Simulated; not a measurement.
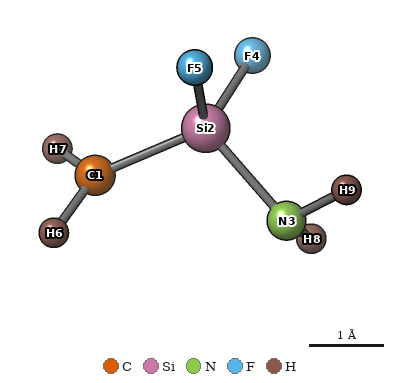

Starting structure of CH₄F₂NSi (multiplicity 2) (coarse preliminary run). A ball-and-stick model, seen at a tilt.

The start comes from a force field.

Theory: UKS PBE-D4/def2-SVP.

Input file:
```yaml
crystal:
  periodic: [false, false, false]
  atoms:
    - {symbol: C, position_ang: [-0.717200, 1.141200, -0.614000]}
    - {symbol: Si, position_ang: [0.463400, -0.013400, -0.165800]}
    - {symbol: N, position_ang: [-0.102800, -0.923400, 1.130900]}
    - {symbol: F, position_ang: [0.787100, -1.032000, -1.357800]}
    - {symbol: F, position_ang: [1.832400, 0.685400, 0.242200]}
    - {symbol: H, position_ang: [-1.140900, 1.890000, 0.115200]}
    - {symbol: H, position_ang: [-1.074000, 1.240300, -1.646300]}
    - {symbol: H, position_ang: [-0.692200, -1.586500, 0.773300]}
    - {symbol: H, position_ang: [0.732800, -1.448000, 1.505200]}
basis:
  gaussian: {orbitals: def2-SVP}
magnetization: {spin_polarized: true, initial_magnetization: 1}
hamiltonian: {xc: pbe, dispersion: d4}
relax: {f_tol: 0.03, max_steps: 200}
```

Q: What does the optimiser find from here?

A: After 10 accepted moves (12 points after the start) the energy has fallen by 0.656 eV. Largest force component: 3.1 eV/Å at the start, 0.0057 eV/Å at the end. The line search rejected the trial steps at points 5, 9 of the run, counted from 0. The atom that moves furthest after the best rigid fit is H8 (0.52 Å). Largest moves by element: H 0.52 Å, F 0.26 Å, N 0.17 Å, Si 0.10 Å, C 0.09 Å. Near-neighbour distances that change, for instance: C1–Si2 1.711 → 1.838 Å, N3–H8 0.957 → 1.022 Å, Si2–F5 1.590 → 1.634 Å, Si2–F4 1.601 → 1.638 Å. Among the angles between lasting bonds that change: Si2–N3–H9 106.0° → 120.4°, Si2–N3–H8 107.1° → 120.0°, N3–Si2–F4 107.3° → 115.2°. Among other motions, groups turn about C1–Si2 by about 25°.

The structure at the end:

```xyz
9

C    -0.7805    1.1534   -0.6736
Si    0.5227   -0.0623   -0.2248
N     0.0516   -0.9943    1.1328
F     0.8855   -0.9246   -1.5697
F     1.9497    0.6335    0.1624
H    -1.4705    1.5852    0.0708
H    -0.8918    1.5412   -1.7003
H    -0.8997   -1.3625    1.1937
H     0.7215   -1.6160    1.5916
```

The end point in the same view:

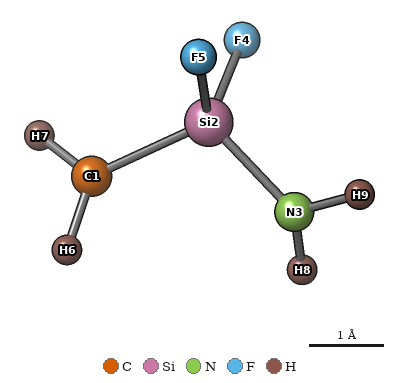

Time and hardware: the run behind this (9 atoms in its input) took 11 s of wall time on 4 threads (processor not recorded). The program was a development build.
